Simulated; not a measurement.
**MoS2/WS2: short-period superlattices**

How do the layer thicknesses change the gap of MoS2/WS2? The crystals are MoS2 2H layers and WS2 2H layers, on a common net of side 3.17 Å (+0.0 % and +0.0 % against typed lattice constants near PBE's). Layer spacings come from each crystal relaxed along the normal on that net, and the joins take the mean spacing. The stacks are then relaxed. The first steps treat the bulk crystals alone.

Method: PBE+D3(BJ) DFT, plane waves, PAW files, in the first sound run; inputs show where later runs differ.

### 1. The structure

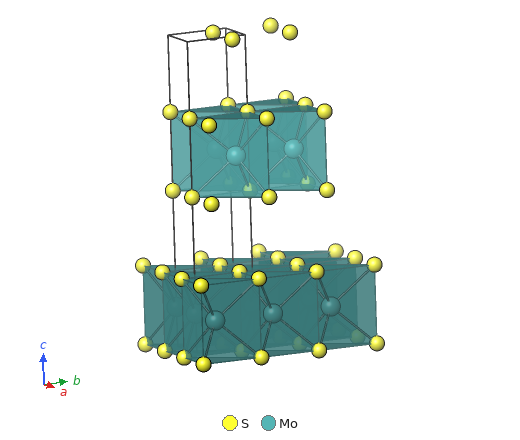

The starting structure, seen slightly off an axis (sulfur yellow, molybdenum teal). 2×2×1 cells are drawn. Bonds to atoms that aren't drawn are left out. Some periodic images of atoms are drawn too.

Structure file:

```cif
data_structure
_symmetry_space_group_name_H-M 'P 1'
_symmetry_Int_Tables_number 1
_cell_length_a 3.1700
_cell_length_b 3.1700
_cell_length_c 12.3500
_cell_angle_alpha 90.000
_cell_angle_beta 90.000
_cell_angle_gamma 120.000
_cell_volume 107.48
loop_
_atom_site_label
_atom_site_type_symbol
_atom_site_fract_x
_atom_site_fract_y
_atom_site_fract_z
_atom_site_occupancy
S1 S 0.33333 0.66667 0.00000 1
Mo2 Mo 0.00000 0.00000 0.12632 1
S3 S 0.33333 0.66667 0.25263 1
S4 S 0.00000 0.00000 0.50000 1
Mo5 Mo 0.33333 0.66667 0.62632 1
S6 S 0.00000 0.00000 0.75263 1
```

### 2. Relaxing along the normal, crystal MoS2 2H layers

The crystal is held to the common net and relaxed along the normal.

input.yaml reads:

```yaml
crystal:
  lattice:
    - [3.17, 0.0, 0.0]
    - [-1.585, 2.74530053, 0.0]
    - [0.0, 0.0, 12.35]
  atoms:
    - { symbol: S, position: [0.3333333333, 0.6666666667, 0.0] }
    - { symbol: Mo, position: [0.0, 0.0, 0.1263157895] }
    - { symbol: S, position: [0.3333333333, 0.6666666667, 0.2526315789] }
    - { symbol: S, position: [0.0, 0.0, 0.5] }
    - { symbol: Mo, position: [0.3333333333, 0.6666666667, 0.6263157895] }
    - { symbol: S, position: [0.0, 0.0, 0.7526315789] }
kpoints:
  mp_grid: { grid: [8, 8, 2] }
scf:
  occupations: { method: fixed }
  max_iter: 120
hamiltonian:
  xc: pbe
  dispersion: d3bj
output: {}
relax:
  f_tol: 0.01
  max_steps: 40
  cell: { fix: [a, b, angles] }
```

On the command line:

```bash
dft run input.yaml --threads 8 --pin off --max-ram 20480MiB --backend cpu --events-out ev --progress --plain --runs-dir out
```

Numbers of over 12 decimals in the logs are rounded to 6 here.

Output:

```text
Engine: dft, aarch64-unknown-linux-gnu
Pseudopotentials: kind: paw
Pseudopotential: S, paw, valence charge 6, recommended cutoff 420 eV (normal), S.paw
Pseudopotential: Mo, paw, valence charge 14, recommended cutoff 420 eV (normal), Mo.paw
Functional definition: PBE
  parameter kappa = 0.804
  parameter beta = 0.066725
  exchange = pbe_x(kappa = kappa, mu = beta*pi^2/3)
  correlation = pbe_c(beta = beta)
Crystal: 6 atoms, lattice volume = 107.477 Å³
Basis set: ecut = 420 eV, 2081 PW (Γ), exchange–correlation on 48×48×180 points (8 copies of the dense FFT grid, shifted against one another)
Bands: 32, of which v1, the nominal top of the filled ones, is band 26 counted from 1 (25 counted from 0)
Symmetry: 24 space group operations
Space group: P63/mmc (ITA 194), of the structure as read, at distance tolerance 4.8e-5 Å
k-points: 20 of 128
Non-local potential: S, projectors of the file, l = 0: 2, l = 1: 2, l = 2: 2
Non-local potential: Mo, projectors of the file, l = 0: 3, l = 1: 2, l = 2: 2, l = 3: 1
PAW form: soft (Blöchl's): semilocal exchange-correlation on the pseudo side does not see the compensation charge
PAW one-centre angular grid: S, 110 points (default); XC on 64 Gauss nodes
PAW one-centre angular grid: Mo, 590 points (default); XC on 64 Gauss nodes
Initial density: superposition of atomic densities (neutral atoms: chi_scale 0, normalization atom), corrected by the library's trained network
Initial wavefunctions: pseudopotential atomic-orbital guess
Functional: x = pbe(κ = 0.804, μ = 0.219515), c = pbe(β = 0.066725)
SCF iter   1: F=—  HF=-13528.065609 eV  |F-HF|=—  |Δ(HF+E_count)|=         —  Δρ=5.47e-3  dr2=7.29e-3  ethr=1.77e-3  ⟨swp⟩=5.0  Hψ=2331  notcnv=0  defer=61
preconditioner: auto → Resta (q_TF=auto, 2.417 Å⁻¹)  ε∞=8.7  [insulator: Δε(μ)=0.995 eV  Ē_g=7.768 eV  n_scr=26 (ndim 8)  ℏωp=21.5 eV  f_vac=0.017  ε∞_Penn≈8.7]
SCF iter   2: F=—  HF=-13528.074908 eV  |F-HF|=—  |Δ(HF+E_count)|=   9.30e-3  Δρ=3.13e-3  dr2=2.35e-3  ethr=1.40e-5  ⟨swp⟩=2.0  Hψ=1203  notcnv=0  defer=78
SCF iter   3: F=—  HF=-13528.079656 eV  |F-HF|=—  |Δ(HF+E_count)|=   4.75e-3  Δρ=3.15e-4  dr2=2.61e-4  ethr=4.53e-6  ⟨swp⟩=2.0  Hψ=971  notcnv=0  defer=78
SCF iter   4: F=—  HF=-13528.079638 eV  |F-HF|=—  |Δ(HF+E_count)|=   1.80e-5  Δρ=1.11e-4  dr2=8.60e-6  ethr=5.01e-7  ⟨swp⟩=2.0  Hψ=829  notcnv=0  defer=31
SCF iter   5: F=—  HF=-13528.079721 eV  |F-HF|=—  |Δ(HF+E_count)|=   8.33e-5  Δρ=5.06e-5  dr2=2.76e-6  ethr=1.65e-8  ⟨swp⟩=2.0  Hψ=898  notcnv=0  defer=28
SCF iter   6: F=-13528.079723 eV  HF=-13528.079723 eV  |F-HF|=1.29e-8  |Δ(HF+E_count)|=   1.91e-6  Δρ=8.43e-6  dr2=9.65e-8  ethr=1.92e-10  ⟨swp⟩=3.7  Hψ=2719  notcnv=0
SCF 1 converged in 6 iterations: F = -13528.079723 eV  dr2 = 9.65e-8
  greatest PAW one-centre occupation: 0.998 electrons in one spin orbital (limit 2), on the Mo atom at site 4 (counted from 0), in its partial waves of l = 0
relax step   1: F+E_penalty+E_count = -13528.07972329 eV  Δ(F+E_penalty+E_count) = +0.000e0 eV  max|allowed force component| = 3.589e-2 eV/Å  Δτ_max = 0.0000 Å  P = -1.515 GPa  Ω = 107.477 Å³  fix = [a, b, alpha, beta, gamma]  reactions: a -1.847, b -1.847 GPa  (6 SCF iters, dr2 threshold 1.00e-7 eV, accepted)
Crystal: 6 atoms, lattice volume = 103.858 Å³
Basis set: ecut = 420 eV, 2031 PW (Γ), exchange–correlation on 48×48×180 points (8 copies of the dense FFT grid, shifted against one another)
Initial density: handed on by an earlier stage of this run
Initial wavefunctions: those handed on with the density
iter 1 solved again at ethr=3.89e-5 eV; its pass at ethr=3.10e-3 eV (dr2=2.02e-2 eV) is discarded
SCF iter   1: F=—  HF=-13528.090757 eV  |F-HF|=—  |Δ(HF+E_count)|=         —  Δρ=4.84e-3  dr2=2.03e-2  ethr=3.89e-5  ⟨swp⟩=1.8  Hψ=3181  notcnv=0  defer=27
automatic band count: iteration 1 solves 30 bands in place of 32: the levels show a gap, and the empty bands left out lie too high to hold charge; the band table lists the bands solved (type scf.n_extra_bands for more)
preconditioner: auto → Resta (q_TF=auto, 2.431 Å⁻¹)  ε∞=9.5  [insulator: Δε(μ)=0.789 eV  Ē_g=7.505 eV  n_scr=26 (ndim 8)  ℏωp=21.9 eV  f_vac=0.005  ε∞_Penn≈9.5]
SCF iter   2: F=—  HF=-13528.087615 eV  |F-HF|=—  |Δ(HF+E_count)|=   3.14e-3  Δρ=2.45e-3  dr2=5.23e-3  ethr=3.89e-5  ⟨swp⟩=2.2  Hψ=874  notcnv=0  defer=38
SCF iter   3: F=—  HF=-13528.087071 eV  |F-HF|=—  |Δ(HF+E_count)|=   5.44e-4  Δρ=1.26e-3  dr2=1.43e-3  ethr=1.01e-5  ⟨swp⟩=2.5  Hψ=842  notcnv=0  defer=39
SCF iter   4: F=—  HF=-13528.087066 eV  |F-HF|=—  |Δ(HF+E_count)|=   5.76e-6  Δρ=2.23e-4  dr2=9.49e-5  ethr=2.74e-6  ⟨swp⟩=2.1  Hψ=861  notcnv=0  defer=33
SCF iter   5: F=—  HF=-13528.087128 eV  |F-HF|=—  |Δ(HF+E_count)|=   6.20e-5  Δρ=5.86e-5  dr2=8.47e-6  ethr=1.82e-7  ⟨swp⟩=2.0  Hψ=883  notcnv=0  defer=9
SCF iter   6: F=-13528.087134 eV  HF=-13528.087134 eV  |F-HF|=1.78e-7  |Δ(HF+E_count)|=   5.88e-6  Δρ=8.15e-6  dr2=5.80e-8  ethr=1.15e-9  ⟨swp⟩=3.9  Hψ=2558  notcnv=0
SCF 2 converged in 6 iterations: F = -13528.087134 eV  dr2 = 5.80e-8
relax step   2: F+E_penalty+E_count = -13528.08713376 eV  Δ(F+E_penalty+E_count) = -7.410e-3 eV  max|allowed force component| = 6.734e-2 eV/Å  Δτ_max = 0.0548 Å  P = -1.224 GPa  Ω = 103.858 Å³  energy of the carried Pulay correction = +4.167e-4 eV  fix = [a, b, alpha, beta, gamma]  reactions: a -1.914, b -1.914 GPa  (6 SCF iters, dr2 threshold 6.00e-7 eV, accepted)
Crystal: 6 atoms, lattice volume = 105.203 Å³
Basis set: ecut = 420 eV, 2045 PW (Γ), exchange–correlation on 48×48×180 points (8 copies of the dense FFT grid, shifted against one another)
iter 1 solved again at ethr=6.60e-6 eV; its pass at ethr=3.10e-3 eV (dr2=3.43e-3 eV) is discarded
SCF iter   1: F=—  HF=-13528.090339 eV  |F-HF|=—  |Δ(HF+E_count)|=         —  Δρ=1.99e-3  dr2=3.61e-3  ethr=6.60e-6  ⟨swp⟩=2.5  Hψ=3138  notcnv=0  defer=40
automatic band count: iteration 1 solves 30 bands in place of 32: the levels show a gap, and the empty bands left out lie too high to hold charge; the band table lists the bands solved (type scf.n_extra_bands for more)
preconditioner: auto → Resta (q_TF=auto, 2.426 Å⁻¹)  ε∞=9.4  [insulator: Δε(μ)=0.879 eV  Ē_g=7.478 eV  n_scr=26 (ndim 8)  ℏωp=21.7 eV  f_vac=0.013  ε∞_Penn≈9.4]
SCF iter   2: F=—  HF=-13528.089785 eV  |F-HF|=—  |Δ(HF+E_count)|=   5.54e-4  Δρ=9.96e-4  dr2=9.01e-4  ethr=6.60e-6  ⟨swp⟩=2.1  Hψ=873  notcnv=0  defer=39
SCF iter   3: F=—  HF=-13528.089696 eV  |F-HF|=—  |Δ(HF+E_count)|=   8.89e-5  Δρ=5.13e-4  dr2=2.43e-4  ethr=1.73e-6  ⟨swp⟩=2.5  Hψ=833  notcnv=0  defer=10
SCF iter   4: F=—  HF=-13528.089752 eV  |F-HF|=—  |Δ(HF+E_count)|=   5.62e-5  Δρ=9.28e-5  dr2=1.62e-5  ethr=4.68e-7  ⟨swp⟩=2.2  Hψ=921  notcnv=0  defer=2
SCF iter   5: F=—  HF=-13528.089763 eV  |F-HF|=—  |Δ(HF+E_count)|=   1.10e-5  Δρ=2.60e-5  dr2=1.95e-6  ethr=3.11e-8  ⟨swp⟩=2.0  Hψ=917  notcnv=0  defer=2
SCF iter   6: F=-13528.089764 eV  HF=-13528.089764 eV  |F-HF|=3.32e-8  |Δ(HF+E_count)|=   1.11e-6  Δρ=3.72e-6  dr2=1.36e-8  ethr=5.45e-10  ⟨swp⟩=3.2  Hψ=2477  notcnv=0
SCF 3 converged in 6 iterations: F = -13528.089764 eV  dr2 = 1.36e-8
relax step   3: F+E_penalty+E_count = -13528.08976433 eV  Δ(F+E_penalty+E_count) = -2.631e-3 eV  max|allowed force component| = 2.267e-2 eV/Å  Δτ_max = 0.0231 Å  P = -1.150 GPa  Ω = 105.203 Å³  energy of the carried Pulay correction = +2.602e-4 eV  fix = [a, b, alpha, beta, gamma]  reactions: a -1.759, b -1.759 GPa  (6 SCF iters, dr2 threshold 2.83e-7 eV, accepted)
[...]
relax step   4: F+E_penalty+E_count = -13528.08992715 eV  Δ(F+E_penalty+E_count) = -1.628e-4 eV  max|allowed force component| = 9.553e-4 eV/Å  Δτ_max = 0.0039 Å  P = -1.207 GPa  Ω = 104.999 Å³  energy of the carried Pulay correction = +2.838e-4 eV  fix = [a, b, alpha, beta, gamma]  reactions: a -1.809, b -1.809 GPa  (6 SCF iters, dr2 threshold 3.21e-8 eV, accepted)
Basis set: ecut = 420 eV, 2045 PW (Γ), exchange–correlation on 48×48×162 points (8 copies of the dense FFT grid, shifted against one another)
Initial wavefunctions: pseudopotential atomic-orbital guess (no wavefunctions were taken with the density)
iter 1 solved again at ethr=1.13e-7 eV; its pass at ethr=3.10e-3 eV (dr2=5.90e-5 eV) is discarded
SCF iter   1: F=—  HF=-13528.089630 eV  |F-HF|=—  |Δ(HF+E_count)|=         —  Δρ=3.92e-5  dr2=2.25e-7  ethr=1.13e-7  ⟨swp⟩=3.4  Hψ=4166  notcnv=0  defer=77
preconditioner: auto → Resta (q_TF=auto, 2.427 Å⁻¹)  ε∞=8.8  [insulator: Δε(μ)=0.863 eV  Ē_g=7.785 eV  n_scr=26 (ndim 8)  ℏωp=21.7 eV  f_vac=0.010  ε∞_Penn≈8.8]
SCF iter   2: F=—  HF=-13528.089638 eV  |F-HF|=—  |Δ(HF+E_count)|=   7.29e-6  Δρ=2.02e-5  dr2=5.59e-8  ethr=4.33e-10  ⟨swp⟩=2.4  Hψ=1097  notcnv=0  defer=58
SCF iter   3: F=—  HF=-13528.089638 eV  |F-HF|=—  |Δ(HF+E_count)|=   5.70e-8  Δρ=1.30e-6  dr2=5.01e-10  ethr=1.08e-10  ⟨swp⟩=2.4  Hψ=1117  notcnv=0  defer=58
SCF iter   4: F=-13528.089638 eV  HF=-13528.089638 eV  |F-HF|=3.27e-11  |Δ(HF+E_count)|=  3.77e-10  Δρ=2.92e-7  dr2=2.97e-11  ethr=1.00e-12  ⟨swp⟩=5.0  Hψ=2439  notcnv=0
SCF 5 converged in 4 iterations: F = -13528.089638 eV  dr2 = 2.97e-11
relax step   5: F+E_penalty+E_count = -13528.08963758 eV  Δ(F+E_penalty+E_count) = +2.896e-4 eV  max|allowed force component| = 9.891e-4 eV/Å  Δτ_max = 0.0000 Å  P = -1.206 GPa  Ω = 104.999 Å³  fix = [a, b, alpha, beta, gamma]  reactions: a -1.809, b -1.809 GPa  stress off target by 7.91e-4 GPa on what of the cell is left free  SCF on the basis re-selected at this cell (its energy is not comparable with the rows above)  (4 SCF iters)
basis re-selected at this cell: Δ(F+E_penalty+E_count) = +2.896e-4 eV, ΔP = +0.000 GPa vs the last step (what re-selecting the basis moved, of the pressure what is left beyond the Pulay correction that the steps carried, after the strain that the cell walked since its last selection, with what the two solves' SCF thresholds leave and, on support functions, any second-order correction that the steps lacked; it is no measure of the basis error at this ecutwfc). The dense FFT grid was sized anew with the basis: this SCF ran on 24×24×81 points, the steps before it on 24×24×90, so part of this shift can come from that change (see relax.cell in the input reference). [rest of the remark cut]
SCF converged after 4 iterations
Free energy (F): -13528.089638 eV
Harris-Foulkes:  -13528.089638 eV  (|F-HF|=3.27e-11)
Internal energy: -13528.089638 eV  (E = F + TS)
E sigma→0 (E₀):  -13528.089638 eV
Fermi energy:    11.340522 eV
--- Per-component energies (eV) ---
  E_band       = -295.488272
  E_kinetic    = 1313.034208
  E_local      = -3765.803653  (includes V_loc(G=0)·N_el)
  E_nonlocal   = 398.473240
  E_hartree    = 1438.141143
  E_xc         = -757.512779
  E_vxc        = -810.726254  (∫ρ·V_xc dr)
  E_paw        = -8803.111806  (= ΣΔE_a)
  E_vpaw       = -306.748104  (= ΣTr[D̂ρ^β])
  E_aug_tail   = 0.000083  (compensation charges beyond the density's cutoff)
  E_ewald      = -3348.714036
  E_disp       = -2.596036  (pairwise vdW)
  E_smearing   = -0.000000  (= −TS)
  E_closure    = 0.000000  (closes the sum)
  Σ components = -13528.089638   (vs F -13528.089638, Δ=0.00e0)
--- Forces (eV/Å), atoms counted from 1 ---
  atom   1  S     -0.00000000     0.00000000    -0.00098905
  atom   2  Mo     0.00000000     0.00000000     0.00000000
  atom   3  S      0.00000000     0.00000000     0.00098905
  atom   4  S      0.00000000    -0.00000000    -0.00098905
  atom   5  Mo     0.00000000    -0.00000000     0.00000000
  atom   6  S      0.00000000    -0.00000000     0.00098905
  max |Σ_I F_I| component: 9.25e-18 eV/Å
--- Stress (GPa, compression-positive) ---
       -1.808920       0.000000       0.000000
       -0.000000      -1.808920       0.000000
        0.000000       0.000000      -0.000791
  P = ⅓ Tr σ = -1.2062 GPa (-12.062 kbar)
--- Relaxed structure (4 steps of the walk, 4 accepted, 1 SCFs on fresh bases) ---
  F+E_penalty+E_count = -13528.08963758 eV   max|allowed force component| = 9.891e-4 eV/Å   (the final SCF, on the basis selected at the relaxed cell)
  cell:  # Å, volume = 104.9990 Å³
    - [3.170000, 0, 0.0]
    - [-1.585000, 2.745301, 0.0]
    - [0.0, 0.0, 12.065236]
  atoms:
    - { symbol: S, position: [0.333333, 0.666667, -0.00288637] }
    - { symbol: Mo, position: [9.251858539620002e-18, -5.0885221963063455e-17, 0.126316] }
    - { symbol: S, position: [0.333333, 0.666667, 0.255518] }
    - { symbol: S, position: [9.251858539620066e-18, -5.088522196306334e-17, 0.497114] }
    - { symbol: Mo, position: [0.333333, 0.666667, 0.626316] }
    - { symbol: S, position: [9.25185853962006e-18, -5.088522196306334e-17, 0.755518] }
```

It took 3.4 s on 8 threads of Arm Neoverse V1, shared host; peak memory 0.53 GiB; 20 s of CPU time.

Step by step:

```tsv
step	energy less that of the first step (eV)	largest force component (eV/Å)	pressure (GPa)	volume (Å³)
1	0.0000	0.0359	-1.52	107.48
2	-0.0074	0.0673	-1.22	103.86
3	-0.0100	0.0227	-1.15	105.20
4	-0.0102	0.0010	-1.21	105.00
5*	-0.0099	0.0010	-1.21	105.00
```

Relaxation steps marked * repeat the geometry before them on a plane-wave basis chosen anew for their cell, so energy and pressure can jump there.

Forces are held to the 24 operations that the run works with; a distortion that breaks them can't arise in this run.

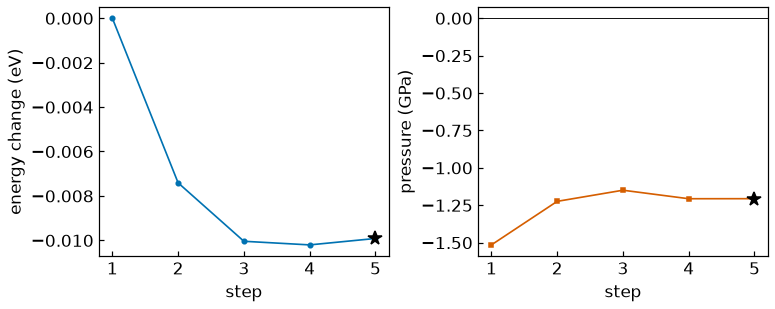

Energy and pressure along the relaxation. Stars mark steps on a basis chosen anew.

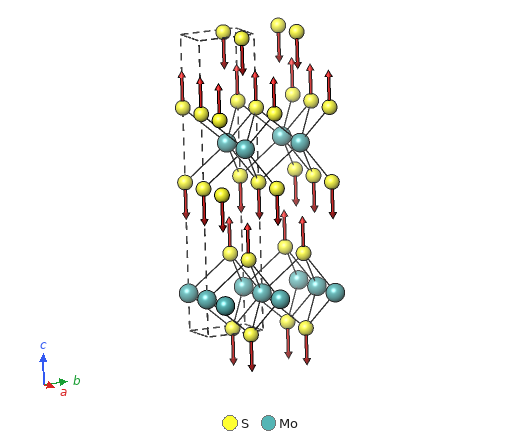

Displacements in the relaxation, exaggerated, measured against the changing cell; the longest in the cell stands for 0.03 Å. Bonds to atoms that aren't drawn are left out. 2×2×1 cells are drawn. Some periodic images of atoms are drawn too.

```tsv
conventional cell, symmetrised	before	after	change
a (Å)	3.170	3.170	+0.0 %
b (Å)	3.170	3.170	+0.0 %
c (Å)	12.350	12.065	-2.3 %
volume (Å³/atom)	17.91	17.50	-2.3 %
```

The atoms that moved most (Å, as changes of fractional coordinates times the final cell):

```tsv
atom	dx	dy	dz	length
S1	0.000	0.000	-0.035	0.035
S4	0.000	0.000	-0.035	0.035
S6	0.000	0.000	0.035	0.035
S3	0.000	0.000	0.035	0.035
```

The relaxed structure:

```cif
data_structure
_symmetry_space_group_name_H-M 'P 1'
_symmetry_Int_Tables_number 1
_cell_length_a 3.1700
_cell_length_b 3.1700
_cell_length_c 12.0652
_cell_angle_alpha 90.000
_cell_angle_beta 90.000
_cell_angle_gamma 120.000
_cell_volume 105.00
loop_
_atom_site_label
_atom_site_type_symbol
_atom_site_fract_x
_atom_site_fract_y
_atom_site_fract_z
_atom_site_occupancy
S1 S 0.33333 0.66667 0.99711 1
Mo2 Mo 0.00000 0.00000 0.12632 1
S3 S 0.33333 0.66667 0.25552 1
S4 S 0.00000 0.00000 0.49711 1
Mo5 Mo 0.33333 0.66667 0.62632 1
S6 S 0.00000 0.00000 0.75552 1
```

This step gave:

| Property | Result |
| --- | --- |
| free energy | -13528.0896 eV |
| Fermi energy | 11.34 eV |
| pressure | -1.206 GPa |

The relaxation ends with a largest force component of 9.9e-4 eV/Å.

### 3. The bulk crystal and its band edges, crystal MoS2 2H layers

This step: PBE DFT, plane waves, PAW files.

The band edges of this cell are searched, off the mesh as well.

input.yaml reads:

```yaml
crystal:
  lattice:
    - [3.17, 0.0, 0.0]
    - [-1.585, 2.74530053, 0.0]
    - [0.0, 0.0, 12.0652361935]
  atoms:
    - { symbol: S, position: [0.3333333333, 0.6666666667, -0.0028863743] }
    - { symbol: Mo, position: [0.0, 0.0, 0.1263157895] }
    - { symbol: S, position: [0.3333333333, 0.6666666667, 0.2555179533] }
    - { symbol: S, position: [0.0, 0.0, 0.4971136257] }
    - { symbol: Mo, position: [0.3333333333, 0.6666666667, 0.6263157895] }
    - { symbol: S, position: [0.0, 0.0, 0.7555179533] }
kpoints:
  mp_grid: { grid: [12, 12, 2] }
  band_path: { path: [VBM, CBM], npoints: 24 }
scf:
  occupations: { method: fixed }
  max_iter: 120
hamiltonian:
  xc: pbe
output:
  eigenvalues: true
checkpoint:
  write: MoS2.run
  compress: false
  write_wavefunctions: false
```

Output:

```text
[...]
Crystal: 6 atoms, lattice volume = 104.999 Å³
Basis set: ecut = 420 eV, 2045 PW (Γ)
Bands: 32, of which v1, the nominal top of the filled ones, is band 26 counted from 1 (25 counted from 0)
Symmetry: 24 space group operations
[...]
k-points: 38 of 288
[...]
SCF iter   1: F=—  HF=-13525.480634 eV  |F-HF|=—  |Δ(HF+E_count)|=         —  Δρ=5.58e-3  dr2=8.92e-3  ethr=1.77e-3  ⟨swp⟩=5.0  Hψ=4416  notcnv=0  defer=119
[...]
SCF iter   6: F=-13525.493977 eV  HF=-13525.493977 eV  |F-HF|=4.63e-8  |Δ(HF+E_count)|=   1.32e-6  Δρ=8.90e-6  dr2=7.95e-8  ethr=1.92e-10  ⟨swp⟩=7.7  Hψ=5112  notcnv=0
SCF 1 converged in 6 iterations: F = -13525.493977 eV  dr2 = 7.95e-8
[...]
NSCF: frozen V_eff on 28 k-points
[...]
SCF converged after 6 iterations
Free energy (F): -13525.493977 eV
[...]
Internal energy: -13525.493977 eV  (E = F + TS)
E sigma→0 (E₀):  -13525.493977 eV
Fermi energy:    11.340587 eV
[...]
--- Band table (eV; the first three rows and the last of 38) ---
  k-point 0: bands = [... 22 lower, 9.0821, 10.0997, 10.2522, 11.3406, 13.3239, 13.3239, 13.3582, 13.3582, ... 2 higher]
  k-point 1: bands = [... 22 lower, 9.0509, 9.0509, 11.0854, 11.0854, 13.3277, 13.3277, 13.3277, 13.3277, ... 2 higher]
  k-point 2: bands = [... 22 lower, 9.1679, 10.1101, 10.3415, 11.1027, 13.2164, 13.2608, 13.3479, 13.3494, ... 2 higher]
  k-point 37: bands = [... 22 lower, 8.3772, 8.3772, 10.5254, 10.5254, 12.2648, 12.2648, 13.5459, 13.5459, ... 2 higher]
```

Run time: 2.8 s. Hardware: 8 threads; peak memory 0.52 GiB.

Numbers from this step:

* free energy: -13525.4940 eV
* gap on the k-mesh: 0.7700 eV
* gap on path: 0.7568 eV, by band count; negative where bands overlap
* edge places on path: 0, 0.7020 1/A along the path

Electronic bands along the path, in eV, zero at the Fermi level (highest filled level under fixed occupations); v1 is the highest filled band, c1 the lowest empty one:

```tsv
point	v4	v3	v2	v1	c1	c2	c3	c4
VBM	-2.26	-1.24	-1.09	0.00	1.98	1.98	2.02	2.02
CBM	-1.89	-1.80	-1.62	-1.57	0.76	1.58	1.63	1.72
```

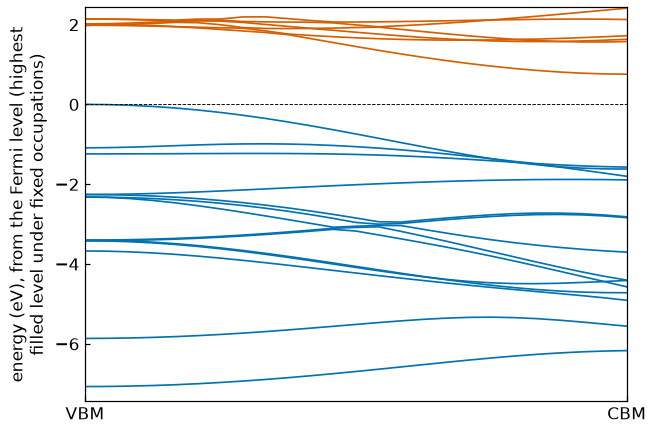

Electronic bands along the path; lines of filled and empty bands in two colours.

The searched edges give 0.757 eV, against 0.770 eV on the mesh.

(Continued in part 2 of 5.)

[Logs are printed without paths, hosts, clocks, repeated set-up lines and the standing remarks that a program may print on its own settings, such as how far it seeks lower states.]

[Hosts, paths, dates, database ids (printed as entryN), source tags and the programs' standing remarks are cut or masked in the printed files.]
